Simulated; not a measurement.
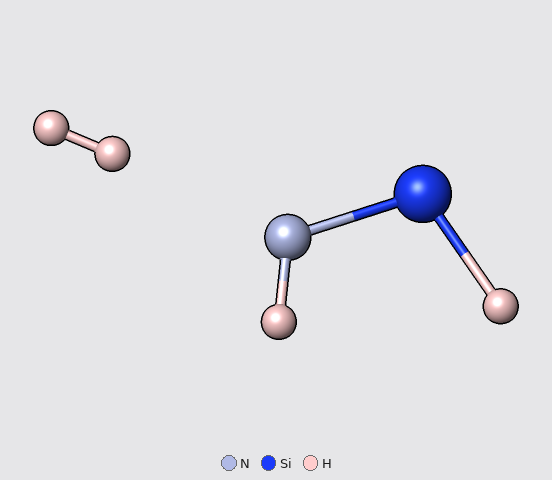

A ball-and-stick model of a molecule.

Charge −1, singlet. Computed geometry: PBE0-D4/def2-TZVPD optimisation. No frequency run is at hand to confirm it as a minimum.

Which formula does it have?

H₄NSi⁻, 6 atoms: 4 hydrogen, 1 nitrogen and 1 silicon. Judged by distances it falls into 2 fragments: H2NSi, H2.

Which point group does it belong to?

Cs.

How many bonds of each kind are drawn?

1 N–Si, 1 N–H, 1 H–H, 1 Si–H. Sticks follow a distance rule.

How many sets of symmetry-equivalent atoms are there?

6: 1 N, 1 Si, 1 H, 1 H, 1 H, 1 H.

The PBE0-D4/def2-TZVPD run behind this (6 atoms in its input) took 8 s (wall time) on 2 threads of Intel Xeon 6975P-C. The host was shared, so the time is rough. The program was a development build.
